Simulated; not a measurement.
# ZrB2/SiC/HfB2: conductance for both polarities, part 2 of 7

Aim: does the conductance of ZrB2/SiC/HfB2 change when the barrier's polarity is reversed? The lower electrode is ZrB2 AlB2(0001), the upper one HfB2 AlB2(0001); the barrier is SiC wurtzite(0001) (whole bilayers). In the first transport cell, after relaxation, the nearest pair of electrode and barrier is Zr–C at 2.22 Å, along the normal, at the lower face and Hf–Si at 2.89 Å, along the normal, at the upper one. All share a net of side 3.09 Å, which strains the lower electrode by -2.8 %, the upper one by -1.9 % and the barrier by +0.0 %, against typed lattice constants near PBE's. The first steps treat the bulk electrodes alone.

PBE DFT, plane waves, PAW files (the session's first sound run).

So far: Set-up; Layer spacing of the electrode, electrode ZrB2 AlB2(0001).

## 3. The strained electrode, electrode HfB2 AlB2(0001)

System of this step: HfB2. The structure is hexagonal, space group P6/mmm (No. 191). The conventional cell has a = 3.090 Å, b = 3.090 Å, c = 3.537 Å, α = 90.00°, β = 90.00°, γ = 120.00°. Nearest to Hf lie 12 B at 2.51 Å. Nearest to B lie 3 B at 1.78 Å and 6 Hf at 2.51 Å. Farther neighbours are not listed.

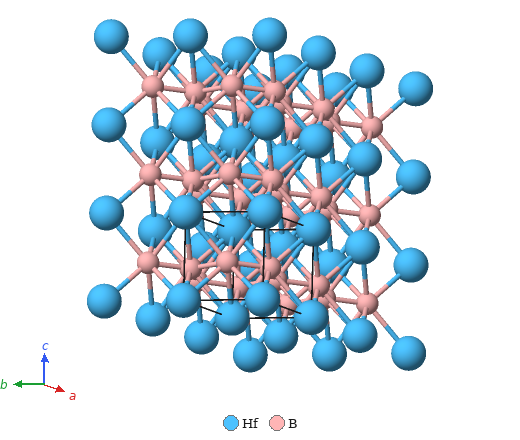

The cell of this step (hafnium blue, boron pink). 3×2×3 cells are drawn. Some periodic images of atoms are drawn too.

The electrode is held to the junction's net and relaxed along the normal; its spacing is used for the ideal lead layers.

The input, input.yaml:

```yaml
crystal:
  lattice:
    - [3.09, 0.0, 0.0]
    - [-1.545, 2.6760184977, 0.0]
    - [0.0, 0.0, 3.5365333333]
  atoms:
    - { symbol: Hf, position: [0.0, 0.0, 0.0] }
    - { symbol: B, position: [0.3333333333, 0.6666666667, 0.5] }
    - { symbol: B, position: [0.6666666667, 0.3333333333, 0.5] }
kpoints:
  mp_grid: { grid: [12, 12, 9] }
scf:
  occupations: { method: fermi_dirac, width: 0.1 }
  max_iter: 150
hamiltonian:
  xc: pbe
relax:
  f_tol: 0.01
  max_steps: 40
  cell: { fix: [a, b, angles] }
```

The run is started by

```
> dft run input.yaml --threads 4 --pin off --max-ram 10240MiB --backend cpu --events-out ev --progress --plain --runs-dir out
```

Numbers of over 12 decimals in the logs are rounded to 6 here.

The program printed:

```text
[...]
Crystal: 3 atoms, lattice volume = 29.243 Å³
Basis set: ecut = 420 eV, 563 PW (Γ), exchange–correlation on 48×48×48 points (8 copies of the dense FFT grid, shifted against one another)
Bands: 20, of which v1, the nominal top of the filled ones, is band 16 counted from 1 (15 counted from 0)
Symmetry: 24 space group operations
[...]
k-points: 95 of 1296
[...]
SCF iter   1: F=—  HF=-16036.185571 eV  |F-HF|=—  |Δ(HF+E_count)|=         —  Δρ=1.69e-3  dr2=8.02e-4  ethr=1.77e-3  ⟨swp⟩=4.2  Hψ=7406  notcnv=0
[...]
SCF iter   6: F=-16036.185298 eV  HF=-16036.185298 eV  |F-HF|=8.37e-10  |Δ(HF+E_count)|=   7.21e-9  Δρ=2.71e-6  dr2=1.66e-9  ethr=1.22e-10  ⟨swp⟩=2.7  Hψ=7159  notcnv=0
SCF 1 converged in 6 iterations: F = -16036.185298 eV  dr2 = 1.66e-9
[...]
relax step   1: F+E_penalty+E_count = -16036.18529844 eV  Δ(F+E_penalty+E_count) = +0.000e0 eV  max|allowed force component| = 1.480e-16 eV/Å  Δτ_max = 0.0000 Å  P = +6.365 GPa  Ω = 29.243 Å³  fix = [a, b, alpha, beta, gamma]  reactions: a +10.603, b +10.603 GPa  (6 SCF iters, dr2 threshold 1.00e-7 eV, accepted)
Crystal: 3 atoms, lattice volume = 29.023 Å³
[...]
SCF iter   5: F=-16036.186016 eV  HF=-16036.186016 eV  |F-HF|=5.64e-9  |Δ(HF+E_count)|=   8.40e-8  Δρ=1.22e-5  dr2=1.07e-8  ethr=9.37e-10  ⟨swp⟩=4.3  Hψ=6884  notcnv=0
SCF 2 converged in 5 iterations: F = -16036.186016 eV  dr2 = 1.07e-8
relax step   2: F+E_penalty+E_count = -16036.18601607 eV  Δ(F+E_penalty+E_count) = -7.176e-4 eV  max|allowed force component| = 3.022e-16 eV/Å  Δτ_max = 0.0000 Å  P = +8.236 GPa  Ω = 29.023 Å³  energy of the carried Pulay correction = +2.492e-4 eV  fix = [a, b, alpha, beta, gamma]  reactions: a +11.627, b +11.627 GPa  (5 SCF iters, dr2 threshold 3.00e-7 eV, accepted)
Crystal: 3 atoms, lattice volume = 29.113 Å³
[...]
SCF iter   4: F=-16036.186314 eV  HF=-16036.186314 eV  |F-HF|=5.79e-8  |Δ(HF+E_count)|=   5.64e-8  Δρ=2.38e-5  dr2=8.16e-8  ethr=9.37e-10  ⟨swp⟩=4.2  Hψ=6912  notcnv=0
SCF 3 converged in 4 iterations: F = -16036.186314 eV  dr2 = 8.16e-8
relax step   3: F+E_penalty+E_count = -16036.18631390 eV  Δ(F+E_penalty+E_count) = -2.978e-4 eV  max|allowed force component| = 1.480e-16 eV/Å  Δτ_max = 0.0000 Å  P = +7.462 GPa  Ω = 29.113 Å³  energy of the carried Pulay correction = +1.472e-4 eV  fix = [a, b, alpha, beta, gamma]  reactions: a +11.202, b +11.202 GPa  (4 SCF iters, dr2 threshold 3.00e-7 eV, accepted)
[...]
SCF iter   6: F=-16036.186162 eV  HF=-16036.186162 eV  |F-HF|=9.09e-12  |Δ(HF+E_count)|=  1.82e-11  Δρ=5.03e-8  dr2=3.15e-13  ethr=1.00e-12  ⟨swp⟩=4.5  Hψ=8970  notcnv=0
SCF 4 converged in 6 iterations: F = -16036.186162 eV  dr2 = 3.15e-13
relax step   4: F+E_penalty+E_count = -16036.18616200 eV  Δ(F+E_penalty+E_count) = +1.519e-4 eV  max|allowed force component| = 1.850e-16 eV/Å  Δτ_max = 0.0000 Å  P = +7.456 GPa  Ω = 29.113 Å³  fix = [a, b, alpha, beta, gamma]  reactions: a +11.199, b +11.199 GPa  stress off target by 3.14e-2 GPa on what of the cell is left free  SCF on the basis re-selected at this cell (its energy is not comparable with the rows above)  (6 SCF iters)
[...]
SCF converged after 6 iterations
Free energy (F): -16036.186162 eV
[...]
Internal energy: -16036.178569 eV  (E = F + TS)
E sigma→0 (E₀):  -16036.182365 eV
Entropy (-TS):   -0.007593 eV (-2.531 meV/atom)
Fermi energy:    21.009172 eV
[...]
--- Stress (GPa, compression-positive) ---
       11.199483       0.000000       0.000000
       -0.000000      11.199483       0.000000
        0.000000       0.000000      -0.031382
  P = ⅓ Tr σ = 7.4559 GPa (74.559 kbar)
--- Relaxed structure (3 steps of the walk, 3 accepted, 1 SCFs on fresh bases) ---
[...]
cell:  # Å, volume = 29.1131 Å³
    - [3.090000, 0, 0.0]
    - [-1.545000, 2.676018, 0.0]
    - [0.0, 0.0, 3.520800]
  atoms:
    - { symbol: Hf, position: [0, 0, 0.0] }
    - { symbol: B, position: [0.333333, 0.666667, 0.5] }
    - { symbol: B, position: [0.666667, 0.333333, 0.5] }
```

The job ended after 3.2 s (4 threads of Arm Neoverse V1, shared host; peak memory 0.36 GiB).

The steps of the relaxation:

| step | energy less that of the first step (eV) | largest force component (eV/Å) | pressure (GPa) | volume (Å³) |
| --- | --- | --- | --- | --- |
| 1 | 0.0000 | 0.0000 | 6.37 | 29.24 |
| 2 | -0.0007 | 0.0000 | 8.24 | 29.02 |
| 3 | -0.0010 | 0.0000 | 7.46 | 29.11 |
| 4* | -0.0009 | 0.0000 | 7.46 | 29.11 |

Relaxation steps marked * repeat the geometry before them on a plane-wave basis chosen anew for their cell, so energy and pressure can jump there.

The run keeps the 24 symmetry operations that it works with, so distortions that break them were not tested.

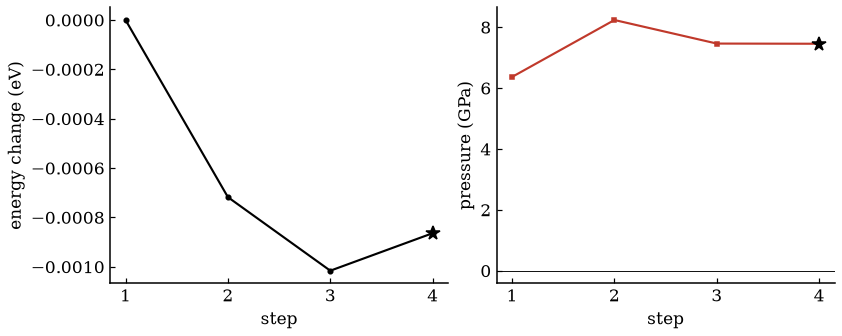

Energy and pressure along the relaxation. Stars mark steps on a basis chosen anew.

| conventional cell, symmetrised | before | after | change |
| --- | --- | --- | --- |
| a (Å) | 3.090 | 3.090 | +0.0 % |
| b (Å) | 3.090 | 3.090 | +0.0 % |
| c (Å) | 3.537 | 3.521 | -0.4 % |
| volume (Å³/atom) | 9.75 | 9.70 | -0.4 % |

The relaxed structure:

```cif
data_structure
_symmetry_space_group_name_H-M 'P 1'
_symmetry_Int_Tables_number 1
_cell_length_a 3.0900
_cell_length_b 3.0900
_cell_length_c 3.5208
_cell_angle_alpha 90.000
_cell_angle_beta 90.000
_cell_angle_gamma 120.000
_cell_volume 29.11
loop_
_atom_site_label
_atom_site_type_symbol
_atom_site_fract_x
_atom_site_fract_y
_atom_site_fract_z
_atom_site_occupancy
Hf1 Hf 0.00000 0.00000 0.00000 1
B2 B 0.33333 0.66667 0.50000 1
B3 B 0.66667 0.33333 0.50000 1
```

Numbers from this step:

```yaml
free_energy: -16036.1862 eV
fermi_energy: 21.01 eV
pressure: 7.456 GPa
```

The cell shrank by 0.4 % in volume.

## 4. Relaxation, box 40.4 Å, polarity C face on the lower electrode

System of this step: ZrB2/SiC/HfB2. The cell holds 20 atoms: 8 B, 2 Zr, 4 C, 4 Si and 2 Hf. Its edges and angles: a = 3.090 Å, b = 3.090 Å, c = 40.434 Å, α = 90.0°, β = 90.0°, γ = 120.0°. Vacuum lies along c.

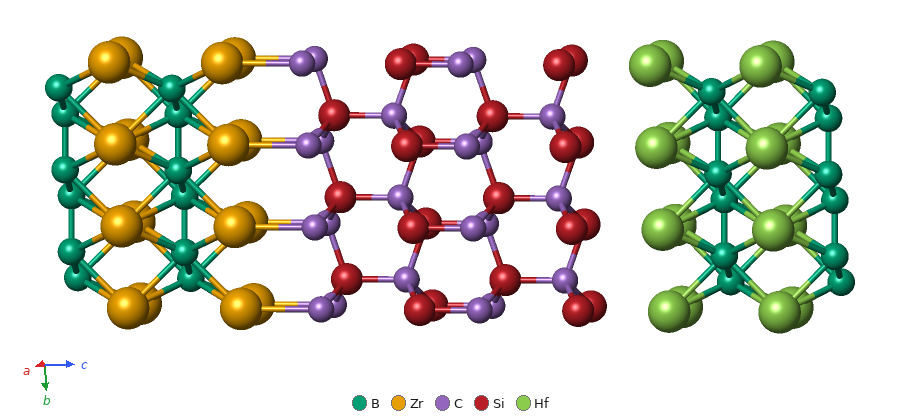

The cell of this step (boron teal, zirconium orange, carbon purple, silicon red, hafnium green). Bonds to atoms that aren't drawn are left out. 1×3×1 cells are drawn. Some periodic images of atoms are drawn too.

The starting distances are typed guesses, too rough for a quantity that is exponential in distance. A short slab in vacuum serves: only the barrier and the layers next to it are taken over, and later cells can add or drop layers in the barrier's middle. The dipole correction removes the field that unlike faces would set up across the vacuum.

The input, input.yaml:

```yaml
crystal:
  lattice:
    - [3.09, 0.0, 0.0]
    - [-1.545, 2.6760184977, 0.0]
    - [0.0, 0.0, 40.433905283]
  atoms:
    - { symbol: B, position: [0.33333333, 0.66666667, 0.1978537553] }
    - { symbol: B, position: [0.66666667, 0.33333333, 0.1978537553] }
    - { symbol: Zr, position: [0.0, 0.0, 0.2426222505] }
    - { symbol: B, position: [0.33333333, 0.66666667, 0.2873907456] }
    - { symbol: B, position: [0.66666667, 0.33333333, 0.2873907456] }
    - { symbol: Zr, position: [0.0, 0.0, 0.3321592408] }
    - { symbol: C, position: [0.0, 0.0, 0.3954724425] }
    - { symbol: Si, position: [0.33333333, 0.66666667, 0.4108953901] }
    - { symbol: C, position: [0.33333333, 0.66666667, 0.4581673512] }
    - { symbol: Si, position: [0.0, 0.0, 0.4735902988] }
    - { symbol: C, position: [0.0, 0.0, 0.5208622599] }
    - { symbol: Si, position: [0.33333333, 0.66666667, 0.5362852075] }
    - { symbol: C, position: [0.33333333, 0.66666667, 0.5835571686] }
    - { symbol: Si, position: [0.0, 0.0, 0.5989801162] }
    - { symbol: Hf, position: [0.0, 0.0, 0.6709494196] }
    - { symbol: B, position: [0.33333333, 0.66666667, 0.7146816947] }
    - { symbol: B, position: [0.66666667, 0.33333333, 0.7146816947] }
    - { symbol: Hf, position: [0.0, 0.0, 0.7584139697] }
    - { symbol: B, position: [0.33333333, 0.66666667, 0.8021462447] }
    - { symbol: B, position: [0.66666667, 0.33333333, 0.8021462447] }
kpoints:
  mp_grid: { grid: [8, 8, 1] }
scf:
  occupations: { method: fermi_dirac, width: 0.1 }
  max_iter: 150
hamiltonian:
  xc: pbe
efield:
  axis: 3
  dipole_correction: true
relax:
  f_tol: 0.04
  max_steps: 90
output:
  forces: true
```

The program printed:

```text
[...]
Crystal: 20 atoms, lattice volume = 334.344 Å³
Basis set: ecut = 420 eV, 6507 PW (Γ), exchange–correlation on 48×48×576 points (8 copies of the dense FFT grid, shifted against one another)
Bands: 86, of which v1, the nominal top of the filled ones, is band 66 counted from 1 (65 counted from 0)
Symmetry: 6 space group operations
[...]
k-points: 10 of 64 (time reversal used)
[...]
SCF iter   1: F=—  HF=-44610.098135 eV  |F-HF|=—  |Δ(HF+E_count)|=         —  Δρ=1.26e-2  dr2=4.34e1  ethr=1.77e-3  p=-0.014 e·Å  D=-7.50e-3 V/Å  ΔV_dip=0.30 eV  dr2_dipole=1.56e1  V_vac-E_F(+/−)=6.09/5.78 eV  ⟨swp⟩=7.0  Hψ=4147  notcnv=0  defer=50
efield: sawtooth ramp at fractional position 0.9500 (placed from the atoms, in the widest stretch of the axis that holds none; the zero of the levels goes with the place), width 0.1000; the density the first Hamiltonian is built on has a dipole p = -0.014 e·Å; the dipole correction subtracts the counter field D = -7.50e-3 V/Å, which shifts the + side's vacuum level by +0.30 eV against the − side's; the planar-averaged density in the ramp window peaks in size at 1.8e-4 e/Å³
[...]
SCF iter   2: F=—  HF=-44611.602582 eV  |F-HF|=—  |Δ(HF+E_count)|=    1.50e0  Δρ=2.85e-2  dr2=2.02e2  ethr=1.77e-3  p=0.075 e·Å  D=4.06e-2 V/Å  ΔV_dip=-1.64 eV  dr2_dipole=2.28e2  V_vac-E_F(+/−)=5.77/7.41 eV  ⟨swp⟩=3.0  Hψ=1350  notcnv=0  defer=73  recentre
[...]
SCF iter  10: F=-44609.640780 eV  HF=-44609.640785 eV  |F-HF|=4.51e-6  |Δ(HF+E_count)|=   1.45e-6  Δρ=1.31e-5  dr2=4.09e-6  ethr=3.03e-8  p=-0.002 e·Å  D=-1.03e-3 V/Å  ΔV_dip=0.04 eV  dr2_dipole=1.24e-6  V_vac-E_F(+/−)=6.24/6.20 eV  ⟨swp⟩=3.9  Hψ=3134  notcnv=0
SCF 1 converged in 10 iterations: F = -44609.640780 eV  dr2 = 4.09e-6
[...]
relax step   1: F+E_penalty+E_count = -44609.64078038 eV  Δ(F+E_penalty+E_count) = +0.000e0 eV  max|allowed force component| = 1.149e0 eV/Å  Δτ_max = 0.0000 Å  (10 SCF iters, dr2 threshold 4.00e-5 eV, accepted)
[...]
SCF iter   1: F=—  HF=-44610.599089 eV  |F-HF|=—  |Δ(HF+E_count)|=         —  Δρ=1.92e-2  dr2=8.00e0  ethr=3.10e-3  p=-0.002 e·Å  D=-1.03e-3 V/Å  ΔV_dip=0.04 eV  dr2_dipole=2.05e0  V_vac-E_F(+/−)=6.21/6.17 eV  ⟨swp⟩=5.0  Hψ=2694  notcnv=0  defer=57
efield: sawtooth ramp at fractional position 0.9500 (handed on by an earlier solve), width 0.1000; the density the first Hamiltonian is built on has a dipole p = -0.002 e·Å; the dipole correction subtracts the counter field D = -1.03e-3 V/Å, which shifts the + side's vacuum level by +0.04 eV against the − side's; the planar-averaged density in the ramp window peaks in size at 2.3e-6 e/Å³
[...]
SCF iter   2: F=—  HF=-44610.270986 eV  |F-HF|=—  |Δ(HF+E_count)|=   3.28e-1  Δρ=1.11e-2  dr2=1.16e0  ethr=3.10e-3  p=-0.009 e·Å  D=-4.86e-3 V/Å  ΔV_dip=0.20 eV  dr2_dipole=2.12e-2  V_vac-E_F(+/−)=6.14/5.94 eV  ⟨swp⟩=2.8  Hψ=1470  notcnv=0  defer=71
[...]
SCF iter   8: F=-44610.057993 eV  HF=-44610.058016 eV  |F-HF|=2.34e-5  |Δ(HF+E_count)|=   2.40e-7  Δρ=3.45e-5  dr2=2.44e-5  ethr=6.25e-8  p=-0.002 e·Å  D=-1.26e-3 V/Å  ΔV_dip=0.05 eV  dr2_dipole=4.01e-6  V_vac-E_F(+/−)=6.09/6.04 eV  ⟨swp⟩=3.6  Hψ=3393  notcnv=0
SCF 2 converged in 8 iterations: F = -44610.057993 eV  dr2 = 2.44e-5
relax step   2: F+E_penalty+E_count = -44610.05799282 eV  Δ(F+E_penalty+E_count) = -4.172e-1 eV  max|allowed force component| = 7.848e-1 eV/Å  Δτ_max = 0.1942 Å  (8 SCF iters, dr2 threshold 8.25e-5 eV, accepted)
SCF iter   1: F=—  HF=-44610.411593 eV  |F-HF|=—  |Δ(HF+E_count)|=         —  Δρ=1.37e-2  dr2=7.27e0  ethr=3.10e-3  p=-0.002 e·Å  D=-1.26e-3 V/Å  ΔV_dip=0.05 eV  dr2_dipole=2.88e-1  V_vac-E_F(+/−)=6.06/6.01 eV  ⟨swp⟩=4.8  Hψ=2410  notcnv=0  defer=42
[...]
SCF iter   8: F=-44610.124359 eV  HF=-44610.124362 eV  |F-HF|=2.80e-6  |Δ(HF+E_count)|=   1.12e-5  Δρ=3.65e-5  dr2=1.05e-5  ethr=2.92e-8  p=-0.003 e·Å  D=-1.58e-3 V/Å  ΔV_dip=0.06 eV  dr2_dipole=5.15e-7  V_vac-E_F(+/−)=6.06/6.00 eV  ⟨swp⟩=5.7  Hψ=2961  notcnv=0
SCF 3 converged in 8 iterations: F = -44610.124359 eV  dr2 = 1.05e-5
relax step   3: F+E_penalty+E_count = -44610.12435938 eV  Δ(F+E_penalty+E_count) = -6.637e-2 eV  max|allowed force component| = 4.067e-1 eV/Å  Δτ_max = 0.1902 Å  (8 SCF iters, dr2 threshold 3.85e-5 eV, accepted)
[...]
relax step   4: F+E_penalty+E_count = -44610.14780206 eV  Δ(F+E_penalty+E_count) = -2.344e-2 eV  max|allowed force component| = 1.428e-1 eV/Å  Δτ_max = 0.0658 Å  (7 SCF iters, dr2 threshold 4.44e-5 eV, accepted)
[...]
relax step   5: F+E_penalty+E_count = -44610.14908234 eV  Δ(F+E_penalty+E_count) = -1.280e-3 eV  max|allowed force component| = 2.638e-2 eV/Å  Δτ_max = 0.0115 Å  (7 SCF iters, dr2 threshold 2.51e-6 eV, accepted)
[...]
SCF iter   3: F=-44610.149083 eV  HF=-44610.149083 eV  |F-HF|=3.07e-8  |Δ(HF+E_count)|=   1.63e-8  Δρ=1.66e-6  dr2=3.29e-8  ethr=7.58e-11  p=-0.003 e·Å  D=-1.89e-3 V/Å  ΔV_dip=0.08 eV  dr2_dipole=1.67e-8  V_vac-E_F(+/−)=6.06/5.98 eV  ⟨swp⟩=5.0  Hψ=3212  notcnv=0
SCF 6 converged in 3 iterations: F = -44610.149083 eV  dr2 = 3.29e-8
relax step   6: F+E_penalty+E_count = -44610.14908258 eV  Δ(F+E_penalty+E_count) = -2.400e-7 eV  max|allowed force component| = 2.640e-2 eV/Å  Δτ_max = 0.0000 Å  (3 SCF iters, accepted)
SCF converged after 3 iterations
Free energy (F): -44610.149083 eV
[...]
Internal energy: -44609.906181 eV  (E = F + TS)
E sigma→0 (E₀):  -44610.027632 eV
Entropy (-TS):   -0.242902 eV (-12.145 meV/atom)
Fermi energy:    6.441329 eV
Dipole field:    D = -0.002027 V/Å  (p = -0.003745 e·Å, saw-weighted, corrected)
Work function:   Φ+ = 6.0590 eV   Φ− = 5.9771 eV
Levels:          The Fermi level and band energies are counted from a zero that moves with the ramp; work functions are not
[...]
--- Forces (eV/Å), atoms counted from 1 ---
  atom   1  B      0.00000000    -0.00000000     0.00159232
  atom   2  B      0.00000000     0.00000000     0.00152573
  atom   3  Zr    -0.00000000    -0.00000000    -0.00184119
  atom   4  B      0.00000000    -0.00000000     0.00209322
  atom   5  B      0.00000000     0.00000000     0.00318423
  atom   6  Zr     0.00000000    -0.00000000     0.00328416
  atom   7  C      0.00000000    -0.00000000    -0.00702942
  atom   8  Si     0.00000000     0.00000000     0.01082152
  atom   9  C      0.00000000     0.00000000    -0.00590936
  atom  10  Si     0.00000000    -0.00000000     0.01054604
  atom  11  C      0.00000000    -0.00000000    -0.02638917
  atom  12  Si     0.00000000     0.00000000     0.01419145
  atom  13  C      0.00000000     0.00000000    -0.00658056
  atom  14  Si     0.00000000    -0.00000000     0.01009033
  atom  15  Hf     0.00000000    -0.00000000    -0.00694006
  atom  16  B     -0.00000000    -0.00000000    -0.00175315
  atom  17  B      0.00000000     0.00000000    -0.00190334
  atom  18  Hf     0.00000000    -0.00000000     0.00187222
  atom  19  B      0.00000000    -0.00000000    -0.00025730
  atom  20  B     -0.00000000     0.00000000    -0.00044424
  max |Σ_I F_I| component: 1.53e-4 eV/Å
--- Relaxed structure (6 steps of the walk, 6 accepted, 0 SCFs on fresh bases) ---
  F+E_penalty+E_count = -44610.14908258 eV   max|allowed force component| = 2.640e-2 eV/Å
  atoms:
    - { symbol: B, position: [0.333333, 0.666667, 0.207051] }
    - { symbol: B, position: [0.666667, 0.333333, 0.207054] }
    - { symbol: Zr, position: [4.7236987475379656e-17, -4.218847523354097e-17, 0.248720] }
    - { symbol: B, position: [0.333333, 0.666667, 0.293891] }
    - { symbol: B, position: [0.666667, 0.333333, 0.293893] }
    - { symbol: Zr, position: [4.7034659038844116e-17, -4.218847523354099e-17, 0.338137] }
    - { symbol: C, position: [3.3006825065438685e-17, -4.218847523354097e-17, 0.393088] }
    - { symbol: Si, position: [0.333333, 0.666667, 0.407710] }
    - { symbol: C, position: [0.333333, 0.666667, 0.455454] }
    - { symbol: Si, position: [3.218165677464334e-17, -4.218847523354097e-17, 0.470714] }
    - { symbol: C, position: [3.239085375511911e-17, -4.218847523354097e-17, 0.518110] }
    - { symbol: Si, position: [0.333333, 0.666667, 0.533593] }
    - { symbol: C, position: [0.333333, 0.666667, 0.580932] }
    - { symbol: Si, position: [3.370346527261508e-17, -4.218847523354097e-17, 0.597011] }
    - { symbol: Hf, position: [3.2780696995612294e-17, -4.218847523354097e-17, 0.668430] }
    - { symbol: B, position: [0.333333, 0.666667, 0.711523] }
    - { symbol: B, position: [0.666667, 0.333333, 0.711575] }
    - { symbol: Hf, position: [3.261516261608969e-17, -4.218847523354097e-17, 0.755796] }
    - { symbol: B, position: [0.333333, 0.666667, 0.796707] }
    - { symbol: B, position: [0.666667, 0.333333, 0.796713] }
```

Wall time 41 s (4 threads); peak memory 1 GiB; 2.6 min of CPU time.

[end of part 2 of 7]

[Logs are printed without paths, hosts, clocks, repeated set-up lines and the standing remarks that a program may print on its own settings, such as how far it seeks lower states.]

[Hosts, paths, dates, database ids (printed as entryN), source tags and the programs' standing remarks are cut or masked in the printed files.]
